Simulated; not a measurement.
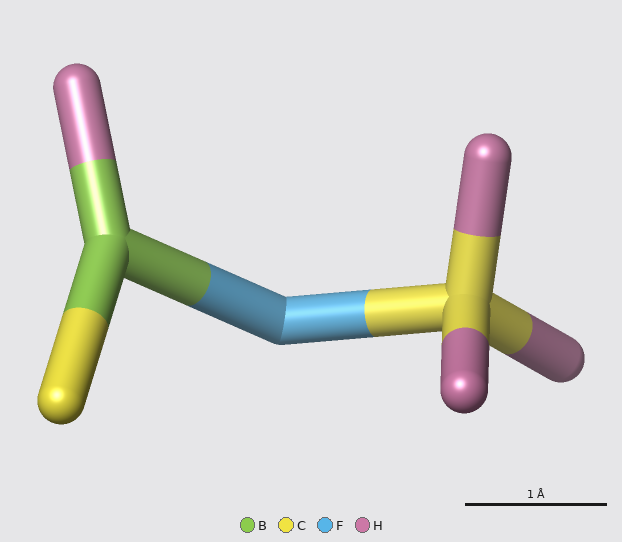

Stick drawing of a structure.

The geometry was computed by an optimisation with PBE0-D4/def2-TZVP. No frequency run is at hand to confirm it as a minimum.

Identify the structure.

The molecule is C₂H₄BF. This geometry has C1 symmetry. Coordination: 1 B trigonal planar; 1 C tetrahedral; 1 F bent.

More results for the same structure follow; atom numbers are the same in all pictures, views and colours differ.

### Geometry

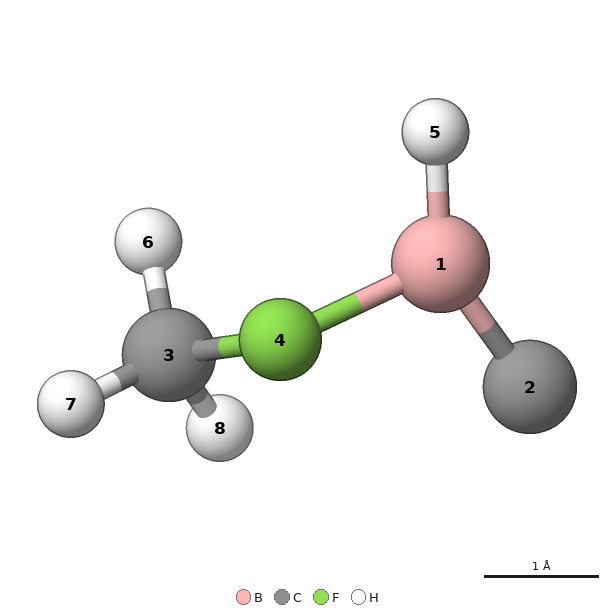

Atoms carry their numbers in the input. No frequency run is at hand to confirm it as a minimum.

List the bonds and their lengths.

```
 bond  length (Å)
B1–C2       1.446
B1–F4       1.626
B1–H5       1.185
C3–F4       1.444
C3–H6       1.087
C3–H7       1.087
C3–H8       1.086
```

### Electronic properties

No frequency run is at hand to confirm it as a minimum. Method: RKS PBE0-D4/def2-TZVPP.

> Estimate the dispersion correction.

−8.7 kJ/mol.

> Give the HOMO–LUMO gap at this level.

3.06 eV.

> What is the HOMO energy (Kohn–Sham orbital)?

−5.97 eV.

### Dipole moment

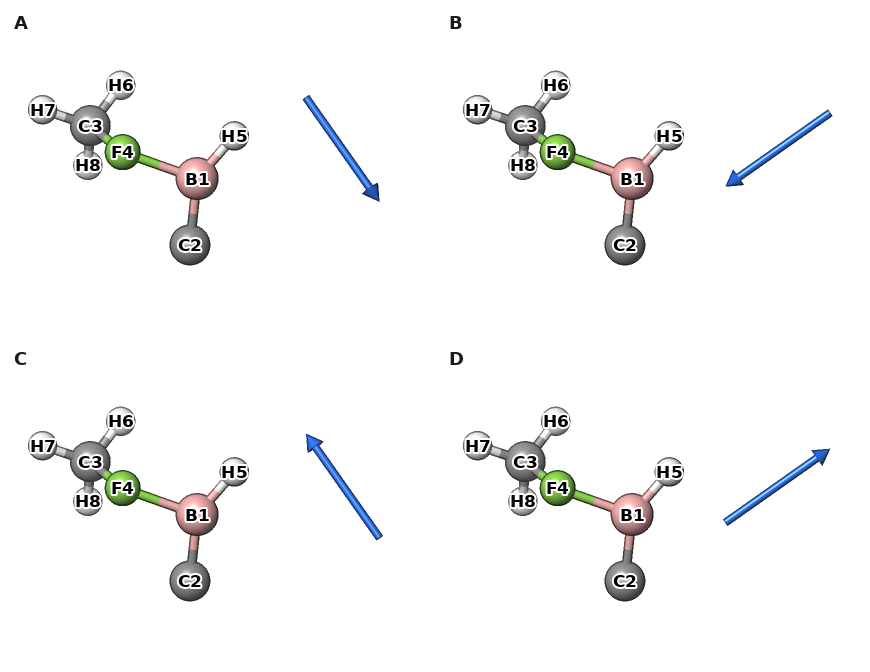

The same molecule four times, each with an arrow. No frequency run is at hand to confirm it as a minimum. Properties computed with RKS PBE0-D4/def2-TZVP.

> Which arrow points along the dipole moment, from the negative to the positive end?

C. The dipole moment is 6.15 D; it points from the side of C2 to the side of H7 (the outermost atoms at the two ends).

### Charges

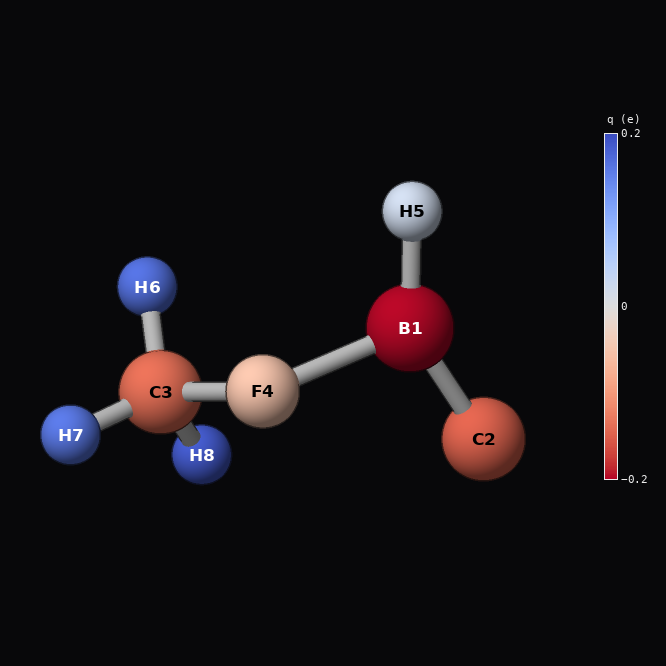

Atoms are coloured by their Mulliken charges. No frequency run is at hand to confirm it as a minimum. Properties computed with RKS PBE0-D4/def2-TZVP.

Give the Mulliken charges atom by atom.

```
atom  value (e)
  B1      −0.20
  C2      −0.15
  C3      −0.14
  F4      −0.05
  H5       0.02
  H6       0.17
  H7       0.16
  H8       0.18
```

Mulliken values depend strongly on the basis set and can even reverse the polarity of a bond.

Wall times with 8 atoms in the input: PBE0-D4/def2-TZVPP, 2.3 s; PBE0-D4/def2-TZVP, 22 s. They ran on 2 threads of Arm Neoverse V1. Launch command: `dft run in.yaml --threads 2 --pin off --events-out ev --progress --plain --max-ram 4352MiB`. Each time covers all that its run computed. The hosts were shared, and the program was a development build.
